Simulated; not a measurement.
# Run report: GeH4SCl2, molecular dynamics (part 1 of 5)

GeH4SCl2, computed with RKS PBE/def2-SVP.

It belongs to a series of runs on one base structure; here: dynamics from the highest image of the converged band. Figures and captions count atoms from 1; the log counts them from 0 in places.

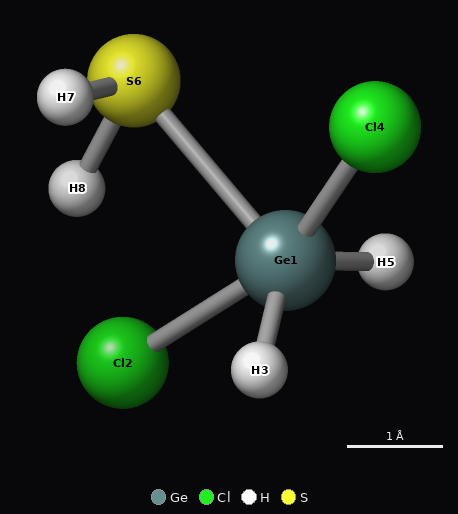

Fig. 1: The structure as given in the input (ball-and-stick view, seen at a tilt; atoms are numbered from 1 in the order of the input). Sticks mark near contacts. Bond lengths as drawn: Cl–Ge 2.25 to 2.50 Å, Ge–H 1.54 Å, Ge–S 2.54 Å and H–S 1.36 to 1.45 Å.

## Key numbers

```csv
quantity,value
outcome,finished
mean temperature over the second half,840 K
trajectory,"200 steps, 100 fs"
ensemble,nve
temperature in the input,300.0 K
time step,0.5 fs
potential energy (last step),−92423.6696 eV
mean-field energy (last step),−92423.6696 eV
largest force (length of the vector) (last step),1.928 eV/Å
hardware,"2 threads of Intel Xeon (Granite Rapids), 32 GiB of memory available, shared host"
wall time,3.3 min (CPU time 6.4 min)
peak memory,0.17 GiB
```

So short a trajectory is not equilibrated.

## The input
```yaml
crystal:
  periodic: [false, false, false]
  atoms:
    - { symbol: Ge, position_ang: [0.089635, 0.181862, 0.05758] }
    - { symbol: Cl, position_ang: [0.81054, -0.685521, 2.290488] }
    - { symbol: H, position_ang: [1.249823, -0.651592, -0.524458] }
    - { symbol: Cl, position_ang: [-0.160717, 1.556732, -1.70624] }
    - { symbol: H, position_ang: [-1.352036, -0.314517, 0.270763] }
    - { symbol: S, position_ang: [0.32009, 2.27265, 1.480943] }
    - { symbol: H, position_ang: [1.590981, 2.51013, 1.04706] }
    - { symbol: H, position_ang: [0.721283, 1.222657, 2.391863] }
basis:
  gaussian: { orbitals: def2-SVP }
hamiltonian:
  xc: pbe
md:
  timestep: 0.5
  n_steps: 200
  ensemble: nve
  temperature: 300.0
  initial_velocities: maxwell_boltzmann
  seed: 11718
```

Launch command:
```bash
dft run input.yaml --threads 2 --pin off --max-ram 3072MiB --backend cpu --events-out ev --progress --plain --runs-dir out
```

## The program's output
```
Engine: dft, x86_64-unknown-linux-gnu
Functional definition: PBE
  parameter kappa = 0.804
  parameter beta = 0.06672455060314922
  exchange = pbe_x(kappa = kappa, mu = beta*pi^2/3)
  correlation = pbe_c(beta = beta)
1178 factors; their error is unknown
mean field evaluation 1: about -92421.6125 eV, gradient 2.8e1 eV
mean field evaluation 2: about -92418.5129 eV, gradient 4.6e1 eV
mean field evaluation 4: about -92423.1108 eV, gradient 2.3e0 eV
mean field evaluation 8: about -92423.0475 eV, gradient 6.0e-2 eV
mean field evaluation 16: about -92423.0475 eV, gradient 2.9e-5 eV
mean field -92423.04746565 eV, -3396.4843477711 hartree, gradient 2.9e-5 eV, S^2 0.000000; 0 other end points of the search recorded, 0 dependent functions left out
the calculation of the forces begins
reference -92423.04749658 eV, -3396.4843489076 hartree; 43, 43 occupied and 63, 63 virtual orbitals, 1178 factors
md step     0: t =     0.00 fs  T =   300.0 K  F+E_penalty+E_count = -92423.04746565 eV  E_kin = 0.232668 eV  conserved = -92422.81479765 eV  (26 SCF iters)
these checks for a lower state are left out or cut short: starts, cluster_reference, orbital_swaps, neighbouring_geometries, increment
1178 factors; their error is unknown
mean field -92423.04200638 eV, -3396.4841471466 hartree, gradient 3.8e-5 eV, S^2 0.000000; 0 other end points of the search recorded, 0 dependent functions left out
the calculation of the forces begins
reference -92423.04203727 eV, -3396.4841482816 hartree; 43, 43 occupied and 63, 63 virtual orbitals, 1178 factors
md step     1: t =     0.50 fs  T =   293.0 K  F+E_penalty+E_count = -92423.04200638 eV  E_kin = 0.227260 eV  conserved = -92422.81474672 eV  (25 SCF iters)
[... from here on the SCF iterations and repeated set-up lines of each step are left out, up to the last step ...]
md step     2: t =     1.00 fs  T =   273.4 K  F+E_penalty+E_count = -92423.02658745 eV  E_kin = 0.212019 eV  conserved = -92422.81456834 eV  (25 SCF iters)
md step     3: t =     1.50 fs  T =   244.7 K  F+E_penalty+E_count = -92423.00408837 eV  E_kin = 0.189797 eV  conserved = -92422.81429170 eV  (25 SCF iters)
md step     4: t =     2.00 fs  T =   212.6 K  F+E_penalty+E_count = -92422.97889728 eV  E_kin = 0.164916 eV  conserved = -92422.81398129 eV  (26 SCF iters)
md step     5: t =     2.50 fs  T =   183.3 K  F+E_penalty+E_count = -92422.95589335 eV  E_kin = 0.142170 eV  conserved = -92422.81372339 eV  (26 SCF iters)
md step     6: t =     3.00 fs  T =   161.9 K  F+E_penalty+E_count = -92422.93913434 eV  E_kin = 0.125546 eV  conserved = -92422.81358799 eV  (26 SCF iters)
md step     7: t =     3.50 fs  T =   151.0 K  F+E_penalty+E_count = -92422.93075001 eV  E_kin = 0.117145 eV  conserved = -92422.81360532 eV  (26 SCF iters)
md step     8: t =     4.00 fs  T =   150.5 K  F+E_penalty+E_count = -92422.93049513 eV  E_kin = 0.116748 eV  conserved = -92422.81374725 eV  (24 SCF iters)
md step     9: t =     4.50 fs  T =   157.6 K  F+E_penalty+E_count = -92422.93616424 eV  E_kin = 0.122217 eV  conserved = -92422.81394684 eV  (26 SCF iters)
md step    10: t =     5.00 fs  T =   168.2 K  F+E_penalty+E_count = -92422.94459988 eV  E_kin = 0.130467 eV  conserved = -92422.81413289 eV  (26 SCF iters)
md step    11: t =     5.50 fs  T =   178.6 K  F+E_penalty+E_count = -92422.95278723 eV  E_kin = 0.138529 eV  conserved = -92422.81425832 eV  (26 SCF iters)
md step    12: t =     6.00 fs  T =   186.0 K  F+E_penalty+E_count = -92422.95860290 eV  E_kin = 0.144292 eV  conserved = -92422.81431099 eV  (25 SCF iters)
md step    13: t =     6.50 fs  T =   189.2 K  F+E_penalty+E_count = -92422.96105375 eV  E_kin = 0.146752 eV  conserved = -92422.81430216 eV  (26 SCF iters)
md step    14: t =     7.00 fs  T =   188.1 K  F+E_penalty+E_count = -92422.96012282 eV  E_kin = 0.145864 eV  conserved = -92422.81425874 eV  (26 SCF iters)
md step    15: t =     7.50 fs  T =   183.4 K  F+E_penalty+E_count = -92422.95641041 eV  E_kin = 0.142208 eV  conserved = -92422.81420233 eV  (26 SCF iters)
md step    16: t =     8.00 fs  T =   176.2 K  F+E_penalty+E_count = -92422.95079084 eV  E_kin = 0.136643 eV  conserved = -92422.81414737 eV  (26 SCF iters)
md step    17: t =     8.50 fs  T =   167.7 K  F+E_penalty+E_count = -92422.94417534 eV  E_kin = 0.130077 eV  conserved = -92422.81409857 eV  (26 SCF iters)
md step    18: t =     9.00 fs  T =   159.1 K  F+E_penalty+E_count = -92422.93741333 eV  E_kin = 0.123358 eV  conserved = -92422.81405492 eV  (26 SCF iters)
md step    19: t =     9.50 fs  T =   151.2 K  F+E_penalty+E_count = -92422.93129004 eV  E_kin = 0.117277 eV  conserved = -92422.81401305 eV  (26 SCF iters)
md step    20: t =    10.00 fs  T =   145.2 K  F+E_penalty+E_count = -92422.92655663 eV  E_kin = 0.112584 eV  conserved = -92422.81397260 eV  (27 SCF iters)
md step    21: t =    10.50 fs  T =   141.8 K  F+E_penalty+E_count = -92422.92391881 eV  E_kin = 0.109979 eV  conserved = -92422.81393992 eV  (26 SCF iters)
md step    22: t =    11.00 fs  T =   141.8 K  F+E_penalty+E_count = -92422.92393517 eV  E_kin = 0.110008 eV  conserved = -92422.81392723 eV  (26 SCF iters)
md step    23: t =    11.50 fs  T =   145.6 K  F+E_penalty+E_count = -92422.92683241 eV  E_kin = 0.112884 eV  conserved = -92422.81394853 eV  (26 SCF iters)
md step    24: t =    12.00 fs  T =   152.5 K  F+E_penalty+E_count = -92422.93230840 eV  E_kin = 0.118298 eV  conserved = -92422.81401063 eV  (26 SCF iters)
md step    25: t =    12.50 fs  T =   161.6 K  F+E_penalty+E_count = -92422.93945046 eV  E_kin = 0.125346 eV  conserved = -92422.81410422 eV  (26 SCF iters)
md step    26: t =    13.00 fs  T =   171.1 K  F+E_penalty+E_count = -92422.94689193 eV  E_kin = 0.132690 eV  conserved = -92422.81420172 eV  (26 SCF iters)
md step    27: t =    13.50 fs  T =   179.2 K  F+E_penalty+E_count = -92422.95323525 eV  E_kin = 0.138970 eV  conserved = -92422.81426512 eV  (26 SCF iters)
md step    28: t =    14.00 fs  T =   184.8 K  F+E_penalty+E_count = -92422.95761195 eV  E_kin = 0.143347 eV  conserved = -92422.81426497 eV  (26 SCF iters)
md step    29: t =    14.50 fs  T =   188.1 K  F+E_penalty+E_count = -92422.96009939 eV  E_kin = 0.145899 eV  conserved = -92422.81420006 eV  (26 SCF iters)
md step    30: t =    15.00 fs  T =   190.3 K  F+E_penalty+E_count = -92422.96170488 eV  E_kin = 0.147598 eV  conserved = -92422.81410640 eV  (26 SCF iters)
md step    31: t =    15.50 fs  T =   193.1 K  F+E_penalty+E_count = -92422.96381435 eV  E_kin = 0.149773 eV  conserved = -92422.81404098 eV  (26 SCF iters)
md step    32: t =    16.00 fs  T =   197.7 K  F+E_penalty+E_count = -92422.96734181 eV  E_kin = 0.153292 eV  conserved = -92422.81404995 eV  (26 SCF iters)
md step    33: t =    16.50 fs  T =   203.6 K  F+E_penalty+E_count = -92422.97205287 eV  E_kin = 0.157913 eV  conserved = -92422.81413939 eV  (25 SCF iters)
md step    34: t =    17.00 fs  T =   209.2 K  F+E_penalty+E_count = -92422.97648155 eV  E_kin = 0.162210 eV  conserved = -92422.81427177 eV  (26 SCF iters)
md step    35: t =    17.50 fs  T =   211.6 K  F+E_penalty+E_count = -92422.97849900 eV  E_kin = 0.164112 eV  conserved = -92422.81438721 eV  (26 SCF iters)
md step    36: t =    18.00 fs  T =   208.6 K  F+E_penalty+E_count = -92422.97621494 eV  E_kin = 0.161779 eV  conserved = -92422.81443598 eV  (26 SCF iters)
md step    37: t =    18.50 fs  T =   199.0 K  F+E_penalty+E_count = -92422.96874689 eV  E_kin = 0.154349 eV  conserved = -92422.81439781 eV  (26 SCF iters)
md step    38: t =    19.00 fs  T =   183.4 K  F+E_penalty+E_count = -92422.95655582 eV  E_kin = 0.142271 eV  conserved = -92422.81428452 eV  (26 SCF iters)
md step    39: t =    19.50 fs  T =   164.0 K  F+E_penalty+E_count = -92422.94130505 eV  E_kin = 0.127181 eV  conserved = -92422.81412396 eV  (26 SCF iters)
md step    40: t =    20.00 fs  T =   143.7 K  F+E_penalty+E_count = -92422.92541780 eV  E_kin = 0.111464 eV  conserved = -92422.81395352 eV  (26 SCF iters)
md step    41: t =    20.50 fs  T =   126.0 K  F+E_penalty+E_count = -92422.91151515 eV  E_kin = 0.097711 eV  conserved = -92422.81380436 eV  (27 SCF iters)
md step    42: t =    21.00 fs  T =   113.7 K  F+E_penalty+E_count = -92422.90191323 eV  E_kin = 0.088213 eV  conserved = -92422.81370036 eV  (26 SCF iters)
md step    43: t =    21.50 fs  T =   109.1 K  F+E_penalty+E_count = -92422.89824160 eV  E_kin = 0.084586 eV  conserved = -92422.81365528 eV  (26 SCF iters)
md step    44: t =    22.00 fs  T =   112.9 K  F+E_penalty+E_count = -92422.90120946 eV  E_kin = 0.087534 eV  conserved = -92422.81367504 eV  (26 SCF iters)
md step    45: t =    22.50 fs  T =   124.7 K  F+E_penalty+E_count = -92422.91050088 eV  E_kin = 0.096744 eV  conserved = -92422.81375708 eV  (26 SCF iters)
md step    46: t =    23.00 fs  T =   143.0 K  F+E_penalty+E_count = -92422.92479552 eV  E_kin = 0.110898 eV  conserved = -92422.81389761 eV  (26 SCF iters)
md step    47: t =    23.50 fs  T =   164.8 K  F+E_penalty+E_count = -92422.94188152 eV  E_kin = 0.127801 eV  conserved = -92422.81408044 eV  (26 SCF iters)
md step    48: t =    24.00 fs  T =   186.5 K  F+E_penalty+E_count = -92422.95890308 eV  E_kin = 0.144619 eV  conserved = -92422.81428376 eV  (25 SCF iters)
md step    49: t =    24.50 fs  T =   204.0 K  F+E_penalty+E_count = -92422.97272731 eV  E_kin = 0.158251 eV  conserved = -92422.81447605 eV  (26 SCF iters)
md step    50: t =    25.00 fs  T =   213.8 K  F+E_penalty+E_count = -92422.98045127 eV  E_kin = 0.165833 eV  conserved = -92422.81461871 eV  (26 SCF iters)
md step    51: t =    25.50 fs  T =   213.2 K  F+E_penalty+E_count = -92422.98001565 eV  E_kin = 0.165345 eV  conserved = -92422.81467037 eV  (26 SCF iters)
md step    52: t =    26.00 fs  T =   201.5 K  F+E_penalty+E_count = -92422.97083922 eV  E_kin = 0.156241 eV  conserved = -92422.81459800 eV  (26 SCF iters)
md step    53: t =    26.50 fs  T =   180.4 K  F+E_penalty+E_count = -92422.95430092 eV  E_kin = 0.139908 eV  conserved = -92422.81439276 eV  (26 SCF iters)
md step    54: t =    27.00 fs  T =   154.4 K  F+E_penalty+E_count = -92422.93383023 eV  E_kin = 0.119745 eV  conserved = -92422.81408506 eV  (26 SCF iters)
md step    55: t =    27.50 fs  T =   129.8 K  F+E_penalty+E_count = -92422.91438674 eV  E_kin = 0.100637 eV  conserved = -92422.81374927 eV  (27 SCF iters)
md step    56: t =    28.00 fs  T =   113.2 K  F+E_penalty+E_count = -92422.90128205 eV  E_kin = 0.087794 eV  conserved = -92422.81348767 eV  (26 SCF iters)
md step    57: t =    28.50 fs  T =   109.9 K  F+E_penalty+E_count = -92422.89861254 eV  E_kin = 0.085222 eV  conserved = -92422.81339094 eV  (26 SCF iters)
md step    58: t =    29.00 fs  T =   121.7 K  F+E_penalty+E_count = -92422.90788215 eV  E_kin = 0.094385 eV  conserved = -92422.81349711 eV  (26 SCF iters)
md step    59: t =    29.50 fs  T =   146.6 K  F+E_penalty+E_count = -92422.92743093 eV  E_kin = 0.113659 eV  conserved = -92422.81377146 eV  (26 SCF iters)
md step    60: t =    30.00 fs  T =   179.0 K  F+E_penalty+E_count = -92422.95295864 eV  E_kin = 0.138835 eV  conserved = -92422.81412318 eV  (25 SCF iters)
md step    61: t =    30.50 fs  T =   212.0 K  F+E_penalty+E_count = -92422.97890078 eV  E_kin = 0.164454 eV  conserved = -92422.81444719 eV  (26 SCF iters)
md step    62: t =    31.00 fs  T =   239.0 K  F+E_penalty+E_count = -92423.00004266 eV  E_kin = 0.185378 eV  conserved = -92422.81466444 eV  (26 SCF iters)
md step    63: t =    31.50 fs  T =   255.3 K  F+E_penalty+E_count = -92423.01276422 eV  E_kin = 0.198023 eV  conserved = -92422.81474161 eV  (25 SCF iters)
md step    64: t =    32.00 fs  T =   259.1 K  F+E_penalty+E_count = -92423.01560510 eV  E_kin = 0.200918 eV  conserved = -92422.81468731 eV  (25 SCF iters)
md step    65: t =    32.50 fs  T =   251.0 K  F+E_penalty+E_count = -92423.00918101 eV  E_kin = 0.194645 eV  conserved = -92422.81453627 eV  (25 SCF iters)
md step    66: t =    33.00 fs  T =   233.8 K  F+E_penalty+E_count = -92422.99567858 eV  E_kin = 0.181347 eV  conserved = -92422.81433202 eV  (25 SCF iters)
md step    67: t =    33.50 fs  T =   211.6 K  F+E_penalty+E_count = -92422.97818611 eV  E_kin = 0.164071 eV  conserved = -92422.81411524 eV  (25 SCF iters)
md step    68: t =    34.00 fs  T =   188.4 K  F+E_penalty+E_count = -92422.96004748 eV  E_kin = 0.146128 eV  conserved = -92422.81391900 eV  (25 SCF iters)
md step    69: t =    34.50 fs  T =   168.4 K  F+E_penalty+E_count = -92422.94433167 eV  E_kin = 0.130566 eV  conserved = -92422.81376575 eV  (25 SCF iters)
md step    70: t =    35.00 fs  T =   154.4 K  F+E_penalty+E_count = -92422.93345266 eV  E_kin = 0.119781 eV  conserved = -92422.81367165 eV  (26 SCF iters)
md step    71: t =    35.50 fs  T =   148.6 K  F+E_penalty+E_count = -92422.92891601 eV  E_kin = 0.115274 eV  conserved = -92422.81364163 eV  (26 SCF iters)
md step    72: t =    36.00 fs  T =   151.5 K  F+E_penalty+E_count = -92422.93119730 eV  E_kin = 0.117519 eV  conserved = -92422.81367841 eV  (26 SCF iters)
md step    73: t =    36.50 fs  T =   162.4 K  F+E_penalty+E_count = -92422.93971353 eV  E_kin = 0.125937 eV  conserved = -92422.81377702 eV  (26 SCF iters)
md step    74: t =    37.00 fs  T =   179.2 K  F+E_penalty+E_count = -92422.95291204 eV  E_kin = 0.138987 eV  conserved = -92422.81392504 eV  (26 SCF iters)
md step    75: t =    37.50 fs  T =   199.1 K  F+E_penalty+E_count = -92422.96848412 eV  E_kin = 0.154383 eV  conserved = -92422.81410083 eV  (26 SCF iters)
md step    76: t =    38.00 fs  T =   218.5 K  F+E_penalty+E_count = -92422.98372360 eV  E_kin = 0.169450 eV  conserved = -92422.81427332 eV  (26 SCF iters)
md step    77: t =    38.50 fs  T =   234.2 K  F+E_penalty+E_count = -92422.99602405 eV  E_kin = 0.181620 eV  conserved = -92422.81440397 eV  (26 SCF iters)
md step    78: t =    39.00 fs  T =   243.7 K  F+E_penalty+E_count = -92423.00346549 eV  E_kin = 0.189005 eV  conserved = -92422.81446078 eV  (26 SCF iters)
md step    79: t =    39.50 fs  T =   246.2 K  F+E_penalty+E_count = -92423.00533211 eV  E_kin = 0.190909 eV  conserved = -92422.81442315 eV  (26 SCF iters)
md step    80: t =    40.00 fs  T =   242.5 K  F+E_penalty+E_count = -92423.00238407 eV  E_kin = 0.188083 eV  conserved = -92422.81430146 eV  (25 SCF iters)
md step    81: t =    40.50 fs  T =   235.4 K  F+E_penalty+E_count = -92422.99666771 eV  E_kin = 0.182529 eV  conserved = -92422.81413886 eV  (25 SCF iters)
md step    82: t =    41.00 fs  T =   228.0 K  F+E_penalty+E_count = -92422.99083485 eV  E_kin = 0.176837 eV  conserved = -92422.81399763 eV  (26 SCF iters)
md step    83: t =    41.50 fs  T =   223.4 K  F+E_penalty+E_count = -92422.98719283 eV  E_kin = 0.173265 eV  conserved = -92422.81392809 eV  (27 SCF iters)
md step    84: t =    42.00 fs  T =   223.0 K  F+E_penalty+E_count = -92422.98693144 eV  E_kin = 0.172988 eV  conserved = -92422.81394343 eV  (26 SCF iters)
md step    85: t =    42.50 fs  T =   226.8 K  F+E_penalty+E_count = -92422.98991420 eV  E_kin = 0.175900 eV  conserved = -92422.81401398 eV  (26 SCF iters)
md step    86: t =    43.00 fs  T =   233.4 K  F+E_penalty+E_count = -92422.99510381 eV  E_kin = 0.181013 eV  conserved = -92422.81409044 eV  (26 SCF iters)
md step    87: t =    43.50 fs  T =   241.3 K  F+E_penalty+E_count = -92423.00129872 eV  E_kin = 0.187165 eV  conserved = -92422.81413362 eV  (26 SCF iters)
md step    88: t =    44.00 fs  T =   249.6 K  F+E_penalty+E_count = -92423.00773172 eV  E_kin = 0.193598 eV  conserved = -92422.81413377 eV  (26 SCF iters)
md step    89: t =    44.50 fs  T =   258.1 K  F+E_penalty+E_count = -92423.01425217 eV  E_kin = 0.200146 eV  conserved = -92422.81410647 eV  (26 SCF iters)
md step    90: t =    45.00 fs  T =   267.0 K  F+E_penalty+E_count = -92423.02112998 eV  E_kin = 0.207054 eV  conserved = -92422.81407573 eV  (26 SCF iters)
md step    91: t =    45.50 fs  T =   276.8 K  F+E_penalty+E_count = -92423.02871622 eV  E_kin = 0.214658 eV  conserved = -92422.81405827 eV  (24 SCF iters)
md step    92: t =    46.00 fs  T =   287.7 K  F+E_penalty+E_count = -92423.03719166 eV  E_kin = 0.223134 eV  conserved = -92422.81405758 eV  (25 SCF iters)
md step    93: t =    46.50 fs  T =   299.7 K  F+E_penalty+E_count = -92423.04650206 eV  E_kin = 0.232435 eV  conserved = -92422.81406711 eV  (25 SCF iters)
md step    94: t =    47.00 fs  T =   312.5 K  F+E_penalty+E_count = -92423.05644027 eV  E_kin = 0.242363 eV  conserved = -92422.81407773 eV  (25 SCF iters)
md step    95: t =    47.50 fs  T =   325.8 K  F+E_penalty+E_count = -92423.06676962 eV  E_kin = 0.252685 eV  conserved = -92422.81408482 eV  (26 SCF iters)
md step    96: t =    48.00 fs  T =   339.4 K  F+E_penalty+E_count = -92423.07729307 eV  E_kin = 0.263203 eV  conserved = -92422.81408993 eV  (26 SCF iters)
md step    97: t =    48.50 fs  T =   352.9 K  F+E_penalty+E_count = -92423.08783315 eV  E_kin = 0.273734 eV  conserved = -92422.81409945 eV  (26 SCF iters)
md step    98: t =    49.00 fs  T =   366.2 K  F+E_penalty+E_count = -92423.09814193 eV  E_kin = 0.284020 eV  conserved = -92422.81412145 eV  (26 SCF iters)
md step    99: t =    49.50 fs  T =   378.6 K  F+E_penalty+E_count = -92423.10779587 eV  E_kin = 0.293636 eV  conserved = -92422.81415985 eV  (26 SCF iters)
md step   100: t =    50.00 fs  T =   389.3 K  F+E_penalty+E_count = -92423.11614946 eV  E_kin = 0.301938 eV  conserved = -92422.81421179 eV  (26 SCF iters)
md step   101: t =    50.50 fs  T =   397.3 K  F+E_penalty+E_count = -92423.12240354 eV  E_kin = 0.308141 eV  conserved = -92422.81426290 eV  (26 SCF iters)
md step   102: t =    51.00 fs  T =   401.7 K  F+E_penalty+E_count = -92423.12583201 eV  E_kin = 0.311541 eV  conserved = -92422.81429142 eV  (26 SCF iters)
md step   103: t =    51.50 fs  T =   402.1 K  F+E_penalty+E_count = -92423.12613484 eV  E_kin = 0.311867 eV  conserved = -92422.81426784 eV  (25 SCF iters)
md step   104: t =    52.00 fs  T =   399.3 K  F+E_penalty+E_count = -92423.12384524 eV  E_kin = 0.309671 eV  conserved = -92422.81417454 eV  (25 SCF iters)
md step   105: t =    52.50 fs  T =   395.3 K  F+E_penalty+E_count = -92423.12058328 eV  E_kin = 0.306568 eV  conserved = -92422.81401496 eV  (26 SCF iters)
md step   106: t =    53.00 fs  T =   393.4 K  F+E_penalty+E_count = -92423.11895751 eV  E_kin = 0.305131 eV  conserved = -92422.81382668 eV  (25 SCF iters)
md step   107: t =    53.50 fs  T =   397.5 K  F+E_penalty+E_count = -92423.12195949 eV  E_kin = 0.308283 eV  conserved = -92422.81367613 eV  (25 SCF iters)
md step   108: t =    54.00 fs  T =   410.4 K  F+E_penalty+E_count = -92423.13194003 eV  E_kin = 0.318309 eV  conserved = -92422.81363122 eV  (25 SCF iters)
md step   109: t =    54.50 fs  T =   433.0 K  F+E_penalty+E_count = -92423.14956083 eV  E_kin = 0.335827 eV  conserved = -92422.81373373 eV  (24 SCF iters)
```
